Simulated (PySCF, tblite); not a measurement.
# C₄H₁₀GeOS: geometry, infrared bands and NMR shifts

Wanted: the infrared bands and NMR shifts of C₄H₁₀GeOS (`C=CC[O][GeH2][S]C`), by calculation.

Programs: tblite 0.8.0 and PySCF 2.14.0, with density-fitted response routines of our own. Each step states its level of theory. These are calculated values for one molecule in the gas phase, unless marked as measured. Atoms count from 0, in the outputs and in this text.

## 1. The molecule as given

17 atoms, charge 0, multiplicity 1; geometry from: force field or distance geometry start.

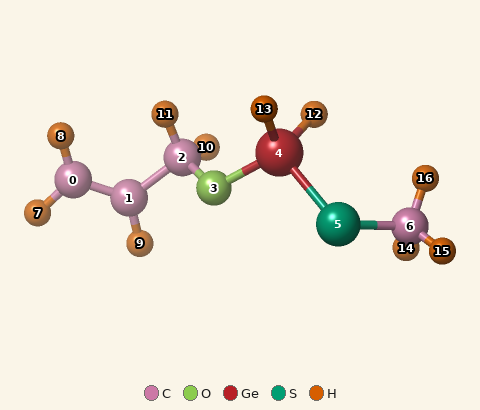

As it starts; carbon pink, oxygen green, germanium red, sulfur teal, hydrogen orange, atoms numbered.

## 2. Relaxing the molecule with GFN2-xTB

Job settings and geometry (Å):

```
{"job": {"kind": "relax", "xc": "GFN2-xTB", "basis": "xTB"}, "charge": 0, "multiplicity": 1}
C     -3.777600     0.725500     0.017900
C     -2.644700     0.331100     0.551200
C     -1.481900    -0.133200    -0.299000
O     -0.462500     0.740100    -0.006600
Ge     1.051100     0.466700    -0.842600
S      2.664600     1.415900     0.372200
C      3.878400     0.187800     0.868400
H     -4.562300     1.048500     0.734000
H     -3.971700     0.755000    -1.040200
H     -2.489300     0.309900     1.652800
H     -1.304400    -1.190800    -0.103900
H     -1.768600    -0.033800    -1.368400
H      1.390200    -0.993300    -1.160800
H      1.073100     1.228700    -2.226300
H      3.493900    -0.471300     1.693400
H      4.801600     0.714900     1.180300
H      4.103300    -0.440100    -0.032200
```

Command:

```console
OMP_NUM_THREADS=1 python probes_run.py task.json out
```

One launch serves the whole session: the jobs run in the order shown.

Log:

```text
step      E/eV     max force
  0    -622.56443    2.126
  1    -622.76614    1.130
  2    -622.84287    0.960
  3    -622.88273    0.625
  4    -622.91730    0.366
  5    -622.93637    0.228
  6    -622.94167    0.188
  7    -622.94568    0.132
  8    -622.94779    0.132
  9    -622.95041    0.125
 10    -622.95293    0.132
 11    -622.95581    0.174
 12    -622.95932    0.167
 13    -622.96428    0.224
 14    -622.97053    0.244
 15    -622.97663    0.184
 16    -622.98138    0.189
 17    -622.98522    0.152
 18    -622.98841    0.124
 19    -622.99071    0.103
 20    -622.99224    0.091
 21    -622.99359    0.107
 22    -622.99520    0.109
 23    -622.99679    0.092
 24    -622.99783    0.065
 25    -622.99841    0.054
 26    -622.99897    0.065
 27    -622.99974    0.086
 28    -623.00065    0.089
 29    -623.00148    0.077
 30    -623.00213    0.066
 31    -623.00273    0.061
 32    -623.00341    0.068
 33    -623.00419    0.071
 34    -623.00496    0.066
 35    -623.00568    0.060
 36    -623.00640    0.069
 37    -623.00708    0.066
 38    -623.00771    0.062
 39    -623.00831    0.071
 40    -623.00886    0.062
 41    -623.00935    0.056
 42    -623.00983    0.069
 43    -623.01042    0.075
 44    -623.01109    0.094
 45    -623.01169    0.082
 46    -623.01207    0.047
 47    -623.01229    0.041
 48    -623.01250    0.039
 49    -623.01280    0.045
 50    -623.01323    0.053
 51    -623.01350    0.046
 52    -623.01372    0.026
 53    -623.01386    0.028
 54    -623.01401    0.040
 55    -623.01416    0.043
 56    -623.01433    0.034
 57    -623.01451    0.032
 58    -623.01470    0.032
 59    -623.01490    0.033
 60    -623.01509    0.031
 61    -623.01526    0.034
 62    -623.01541    0.033
 63    -623.01556    0.036
 64    -623.01574    0.037
 65    -623.01593    0.038
 66    -623.01611    0.035
 67    -623.01633    0.034
 68    -623.01663    0.060
 69    -623.01708    0.076
 70    -623.01766    0.069
 71    -623.01824    0.050
 72    -623.01880    0.048
 73    -623.01945    0.067
 74    -623.02033    0.103
 75    -623.02148    0.115
 76    -623.02258    0.090
 77    -623.02307    0.082
 78    -623.02414    0.087
 79    -623.02492    0.078
 80    -623.02647    0.080
 81    -623.02781    0.087
 82    -623.02901    0.064
 83    -623.02880    0.119
 84    -623.02987    0.044
 85    -623.03013    0.038
 86    -623.03103    0.056
 87    -623.03178    0.081
 88    -623.03315    0.111
 89    -623.03469    0.107
 90    -623.03617    0.121
 91    -623.03501    0.176
 92    -623.03868    0.147
 93    -623.04022    0.115
 94    -623.04225    0.088
 95    -623.04575    0.193
 96    -623.04939    0.108
 97    -623.05307    0.134
 98    -623.05716    0.204
 99    -623.06493    0.183
100    -623.07153    0.336
101    -623.07391    0.382
102    -623.07944    0.369
103    -623.07972    0.349
104    -623.09031    0.219
105    -623.09671    0.220
106    -623.10399    0.251
107    -623.11160    0.240
108    -623.10785    0.476
109    -623.11744    0.106
110    -623.11949    0.106
111    -623.12301    0.135
112    -623.12514    0.151
113    -623.12693    0.136
114    -623.12827    0.092
115    -623.13047    0.110
116    -623.13257    0.090
117    -623.13393    0.113
118    -623.13572    0.082
119    -623.13865    0.096
120    -623.14067    0.125
121    -623.14276    0.118
122    -623.14495    0.099
123    -623.14793    0.107
124    -623.15012    0.101
125    -623.15323    0.118
126    -623.15595    0.125
127    -623.15840    0.122
128    -623.16027    0.088
129    -623.16141    0.078
130    -623.16232    0.085
131    -623.16304    0.080
132    -623.16375    0.059
133    -623.16426    0.043
134    -623.16464    0.036
135    -623.16485    0.029
136    -623.16502    0.031
137    -623.16518    0.033
138    -623.16535    0.033
139    -623.16548    0.025
140    -623.16558    0.025
141    -623.16566    0.017
142    -623.16572    0.015
143    -623.16577    0.015
144    -623.16582    0.017
145    -623.16587    0.019
146    -623.16594    0.017
147    -623.16602    0.017
148    -623.16612    0.019
149    -623.16623    0.027
150    -623.16635    0.033
151    -623.16646    0.030
152    -623.16657    0.023
153    -623.16669    0.028
154    -623.16682    0.029
155    -623.16697    0.031
156    -623.16712    0.030
157    -623.16728    0.029
158    -623.16748    0.037
159    -623.16771    0.047
160    -623.16795    0.048
161    -623.16816    0.039
162    -623.16833    0.032
163    -623.16850    0.029
164    -623.16868    0.034
165    -623.16889    0.037
166    -623.16908    0.039
167    -623.16926    0.032
168    -623.16943    0.043
169    -623.16959    0.057
170    -623.16981    0.040
171    -623.17012    0.043
172    -623.17054    0.038
173    -623.17081    0.048
174    -623.17109    0.054
175    -623.17126    0.036
176    -623.17134    0.028
177    -623.17141    0.022
178    -623.17144    0.014
179    -623.17145    0.007
```

Along the way: (not every step is listed)

```
step  energy from step 0 (eV)  largest force (eV/Å)
   0                   0.0000                2.1256
   1                  -0.2017                1.1298
   2                  -0.2784                0.9603
   3                  -0.3183                0.6247
   4                  -0.3529                0.3656
   5                  -0.3719                0.2281
   6                  -0.3772                0.1883
   7                  -0.3813                0.1320
   8                  -0.3834                0.1317
  24                  -0.4334                0.0649
  40                  -0.4444                0.0624
  56                  -0.4499                0.0343
  72                  -0.4544                0.0484
  88                  -0.4687                0.1107
 104                  -0.5259                0.2190
 120                  -0.5762                0.1252
 136                  -0.6006                0.0309
 152                  -0.6021                0.0228
 168                  -0.6050                0.0428
 174                  -0.6067                0.0542
 175                  -0.6068                0.0361
 176                  -0.6069                0.0279
 177                  -0.6070                0.0223
 178                  -0.6070                0.0142
 179                  -0.6070                0.0070
```

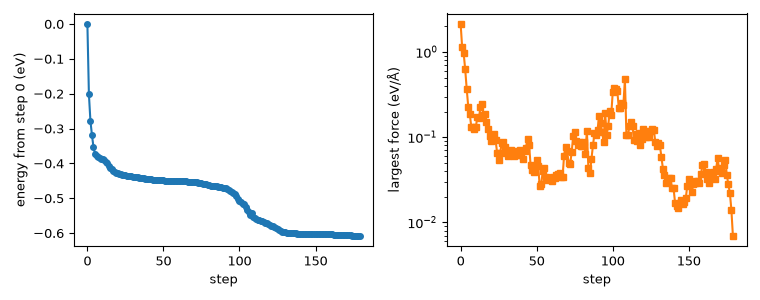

Energy and largest force along the relaxation.

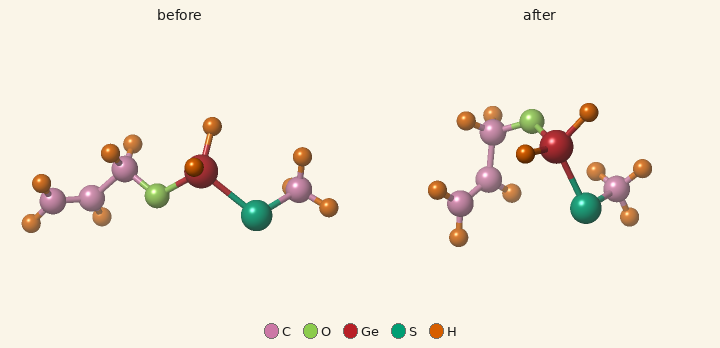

The geometry before (left) and after (right).

Distances of close pairs at the start and the end, largest changes first:

| bond | before (Å) | after (Å) | change (Å) |
| --- | --- | --- | --- |
| Ge4–H13 | 1.580 | 1.514 | -0.066 |
| C2–O3 | 1.374 | 1.418 | +0.045 |
| C6–H14 | 1.124 | 1.087 | -0.037 |
| C6–H16 | 1.121 | 1.086 | -0.034 |
| C0–H7 | 1.110 | 1.077 | -0.034 |
| S5–C6 | 1.797 | 1.828 | +0.032 |
| C1–H9 | 1.113 | 1.082 | -0.030 |
| Ge4–H12 | 1.532 | 1.506 | -0.026 |

The end geometry stands in the next job.

## 3. Infrared spectrum with GFN2-xTB

Job settings and geometry (Å):

```
{"job": {"kind": "ir", "xc": "GFN2-xTB", "basis": "xTB"}, "charge": 0, "multiplicity": 1}
C     -2.361103     1.221531     0.360382
C     -1.537446     0.214474     0.583237
C     -1.301054    -0.893869    -0.395152
O      0.018075    -0.885628    -0.916209
Ge     0.941131     0.503383    -1.486773
S      1.667955     1.739867     0.201972
C      2.440574     0.408122     1.187618
H     -2.489763     2.020016     1.071017
H     -2.949162     1.281438    -0.541861
H     -0.947245     0.167108     1.489320
H     -1.422068    -1.867499     0.094957
H     -2.019585    -0.822513    -1.219557
H      2.040490    -0.278515    -2.156077
H      0.139795     1.363146    -2.441546
H      1.727654    -0.396370     1.346241
H      2.721448     0.851246     2.136919
H      3.323305     0.035555     0.675601
```

Log:

```text
mode    cm-1     km/mol
  1      17.6      0.14
  2      43.7      0.29
  3      56.9      2.84
  4      81.3      1.92
  5      95.3      2.21
  6     132.2      9.42
  7     161.9      1.71
  8     194.4      5.53
  9     357.3     23.05
 10     377.0     18.00
 11     407.7     16.60
 12     439.9     63.47
 13     480.6    103.17
 14     615.4     16.01
 15     658.2    140.59
 16     697.4    143.37
 17     710.4      6.18
 18     750.4    265.80
 19     898.3      3.19
 20     916.1      3.78
 21     944.8      0.54
 22     951.8      2.17
 23     965.9     23.04
 24    1017.0     27.75
 25    1050.2    136.35
 26    1130.3      1.39
 27    1219.6      5.48
 28    1267.0      2.69
 29    1317.1      2.92
 30    1319.8      1.49
 31    1407.5      0.66
 32    1444.4      5.15
 33    1452.3      6.07
 34    1470.6      0.39
 35    1711.0      2.90
 36    1854.3    244.51
 37    1955.1    425.31
 38    2900.7     38.53
 39    2913.4     53.84
 40    3015.5      2.85
 41    3022.0      7.08
 42    3054.4     30.19
 43    3059.0      2.22
 44    3091.7     18.82
 45    3126.7     30.12
```

The strongest bands and the atoms that carry them (share of the mass-weighted mode):

```csv
cm⁻¹,km/mol,atoms
440,63.5,"H12 23 %, H13 21 %"
481,103.2,"O3 57 %, Ge4 18 %"
658,140.6,"H13 24 %, H12 24 %, C1 17 %, H7 11 %"
697,143.4,"H12 47 %, C1 12 %"
750,265.8,"H12 49 %, H13 48 %"
1050,136.3,"C2 48 %, O3 39 %"
1854,244.5,"H13 83 %, H12 16 %"
1955,425.3,"H12 83 %, H13 16 %"
```

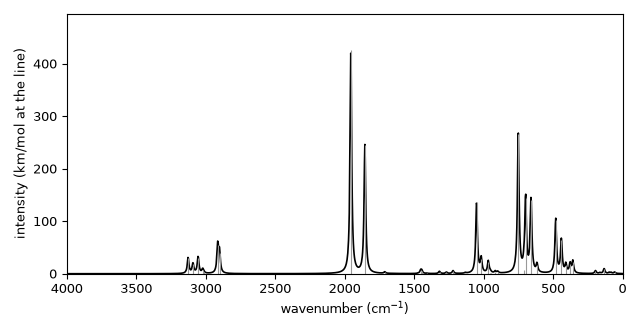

The infrared spectrum from these modes, unscaled. Lines are broadened to a width of 14 cm⁻¹ (Lorentzian).

## 4. Nuclear shieldings: PBE0/pcSseg-1

Settings changed since step 3:

```diff
@@ -1,2 +1,2 @@
-{"job": {"kind": "ir", "xc": "GFN2-xTB", "basis": "xTB"}, "charge": 0, "multiplicity": 1}
+{"job": {"kind": "nmr", "xc": "PBE0", "basis": "pcSseg-1"}, "charge": 0, "multiplicity": 1}
 C     -2.361103     1.221531     0.360382
```

Level: GIAO PBE0/pcSseg-1 NMR shielding, non-relativistic, gas phase.

Log:

```text
coarse grid: 64352 points
cycle   1  E = -2707.7753061518  dE =  1.241e-02  |g| = 1.119e+00  |ddm| = 3.747e+00
cycle   2  E = -2707.5351434221  dE =  2.402e-01  |g| = 1.575e+00  |ddm| = 1.759e+00
cycle   3  E = -2707.9011135103  dE = -3.660e-01  |g| = 3.138e-01  |ddm| = 1.341e+00
cycle   4  E = -2707.9189335110  dE = -1.782e-02  |g| = 8.067e-02  |ddm| = 2.870e-01
cycle   5  E = -2707.9198791326  dE = -9.456e-04  |g| = 2.059e-02  |ddm| = 8.086e-02
cycle   6  E = -2707.9199729551  dE = -9.382e-05  |g| = 7.925e-03  |ddm| = 2.356e-02
cycle   7  E = -2707.9199874366  dE = -1.448e-05  |g| = 1.944e-03  |ddm| = 6.809e-03
cycle   8  E = -2707.9199883899  dE = -9.534e-07  |g| = 4.532e-04  |ddm| = 2.251e-03
final grid: 134544 points
cycle   9  E = -2707.9199767752  dE = -4.831e-08  |g| = 5.982e-04  |ddm| = 1.942e-03
cycle  10  E = -2707.9199766755  dE =  9.975e-08  |g| = 8.717e-04  |ddm| = 1.159e-03
cycle  11  E = -2707.9199768615  dE = -1.860e-07  |g| = 1.061e-04  |ddm| = 6.871e-04
cycle  12  E = -2707.9199768643  dE = -2.809e-09  |g| = 1.240e-05  |ddm| = 9.261e-05
cycle  13  E = -2707.9199768643  dE = -2.683e-11  |g| = 6.978e-06  |ddm| = 1.521e-05
converged SCF energy = -2707.9199768643

GIAO shielding tensors (ppm)
atom      isotropic    diamagn.    paramagn.     s11        s22        s33       span
  0 C       59.708     254.322    -194.614    -52.436     71.708    159.852    212.288
  1 C       38.291     259.361    -221.069    -85.480     40.302    160.053    245.533
  2 C      111.533     240.962    -129.429     86.624    101.227    146.746     60.122
  3 O      291.479     403.362    -111.883    249.433    265.453    359.551    110.118
  4 Ge    1319.495    2757.442   -1437.948   1157.342   1352.662   1448.480    291.138
  5 S      629.681    1058.797    -429.116    538.420    615.594    735.028    196.608
  6 C      173.189     251.393     -78.205    162.287    166.958    190.320     28.032
  7 H       26.234      30.195      -3.961     23.029     25.333     30.340      7.311
  8 H       26.039      31.040      -5.001     22.175     25.884     30.058      7.883
  9 H       25.102      33.981      -8.879     21.465     25.165     28.676      7.211
 10 H       26.829      28.856      -2.027     22.782     25.406     32.300      9.519
 11 H       27.454      30.355      -2.901     23.060     25.915     33.387     10.327
 12 H       26.399      29.571      -3.172     19.190     21.790     38.217     19.026
 13 H       26.126      29.456      -3.330     19.860     21.125     37.394     17.533
 14 H       29.254      32.876      -3.621     22.760     29.591     35.411     12.651
 15 H       29.673      29.387       0.287     24.071     26.444     38.506     14.435
 16 H       29.518      29.676      -0.158     23.775     26.981     37.799     14.024
```

It took 40 s on 1 thread of Arm Neoverse V2, shared host; peak memory 0.85 GiB.

Shifts follow as δ = σ(reference) − σ, with reference shieldings (ppm) from runs at the same level and on the same kind of geometry: 1H TMS 31.72, 13C TMS 186.9, 17O H2O 336.1, 33S CS2 504, 73Ge GeMe4 1331. The references are single molecules in the gas phase, so shifts against H2O, NH3, PH3, H3PO4 or CFCl3 are not on the usual liquid scales and can be off by tens of ppm. Atoms listed in one row are averaged.

```
        atoms                                 environment  σ (ppm)  δ (ppm)
           C1                                   alkene CH     38.3    148.6
           C0                        terminal =CH2 carbon     59.7    127.2
           C2                 allylic sp3 CH2 bonded to O    111.5     75.4
           C6                   methyl carbon bonded to S    173.2     13.7
           H9                    hydrogen on an alkene CH    25.10     6.61
           H8          hydrogen on a terminal =CH2 carbon    26.04     5.68
           H7          hydrogen on a terminal =CH2 carbon    26.23     5.48
     H12, H13      hydrogen on a germanium bonded to O, S    26.26     5.45
     H10, H11  hydrogen on an allylic sp3 CH2 bonded to O    27.14     4.58
H14, H15, H16     hydrogen on a methyl carbon bonded to S    29.48     2.24
           O3                      oxygen bonded to C, Ge    291.5     44.6
          Ge4               germanium bonded to O, S, 2 H     1319       11
           S5                      sulfur bonded to C, Ge      630     -126
```

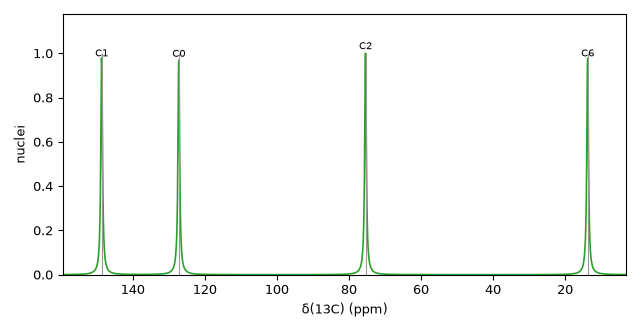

13C lines at the computed shifts, without couplings. Lines are broadened to a width of 0.54 ppm (Lorentzian).

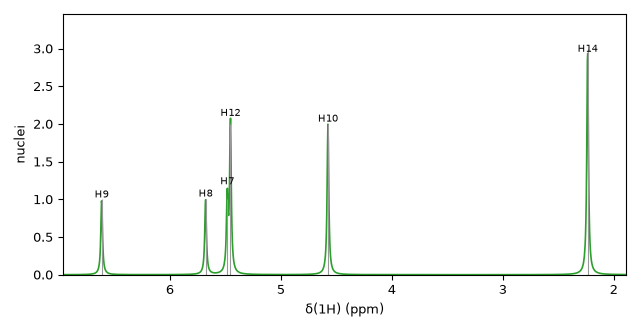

1H lines at the computed shifts, without couplings. Lines are broadened to a width of 0.02 ppm (Lorentzian).

The run also stored atomic charges by several schemes (e):

| atoms | Mulliken | IAO | Hirshfeld | ESP fit |
| --- | --- | --- | --- | --- |
| C0 | -0.13 | -0.30 | -0.09 | -0.47 |
| C1 | -0.32 | -0.15 | -0.05 | -0.14 |
| C2 | 0.18 | -0.05 | 0.00 | 0.03 |
| O3 | -0.73 | -0.62 | -0.25 | -0.38 |
| Ge4 | 0.61 | 0.78 | 0.38 | 0.34 |
| S5 | -0.24 | -0.17 | -0.10 | -0.22 |
| C6 | -0.39 | -0.49 | -0.12 | -0.43 |

ESP fit charges:

C0 -0.47; C1 -0.14; C2 0.03; O3 -0.38; Ge4 0.34; S5 -0.22; C6 -0.43; H7 0.19; H8 0.21; H9 0.18; H10 0.09; H11 0.09; H12 -0.03; H13 0.01; H14 0.16; H15 0.20; H16 0.16

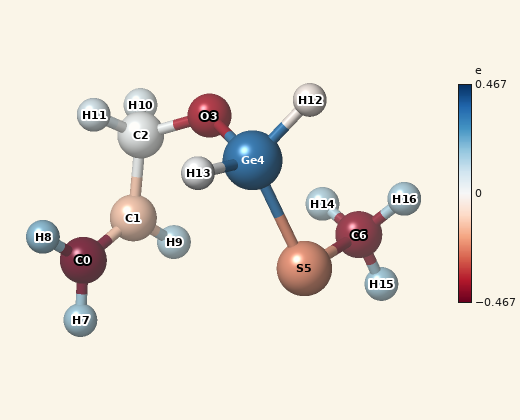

ESP fit charges, as colours on the atoms.

Mayer bond orders: C0–C1 1.96, C1–C2 1.04, C2–O3 0.88, O3–Ge4 0.81, Ge4–S5 1.02, S5–C6 0.98.

## 5. Summary of results

```
                                                              quantity                                   value
                             strongest single infrared mode (GFN2-xTB)                   1955 cm⁻¹, 425 km/mol
                                          zero-point energy (GFN2-xTB)                           78.3 kcal/mol
                                13C shifts against TMS (PBE0/pcSseg-1)            148.6, 127.2, 75.4, 13.7 ppm
1H shifts against TMS (PBE0/pcSseg-1, means over atoms taken as alike)  6.61, 5.68, 5.48, 5.45, 4.58, 2.24 ppm
                                17O shifts against H2O (PBE0/pcSseg-1)                                44.6 ppm
                             73Ge shifts against GeMe4 (PBE0/pcSseg-1)                                  11 ppm
                                33S shifts against CS2 (PBE0/pcSseg-1)                                -126 ppm
```

**Reading.** Relaxing lowered the energy by 0.607 eV in 179 steps; the close pair that moved most is Ge4–H13, from 1.580 to 1.514 Å. All 45 modes are real, so the xTB geometry is a minimum. The strongest single mode, at 1955 cm⁻¹, moves mainly H12. GFN2-xTB is a fitted tight-binding method: band positions and strengths are rough. Its intensities can rank the bands wrongly. C1 (alkene CH) lies farthest downfield among carbon, at 148.6 ppm; an sp2 carbon of a C=C bond. H9 (hydrogen on an alkene CH) lies farthest downfield among hydrogen, at 6.61 ppm; olefinic region. At PBE0/pcSseg-1: The widest tensor belongs to Ge4: span 291 ppm, with a paramagnetic part of -1438 ppm. Spin-orbit coupling is left out, which matters for shieldings and couplings at and beside the heavy atoms.
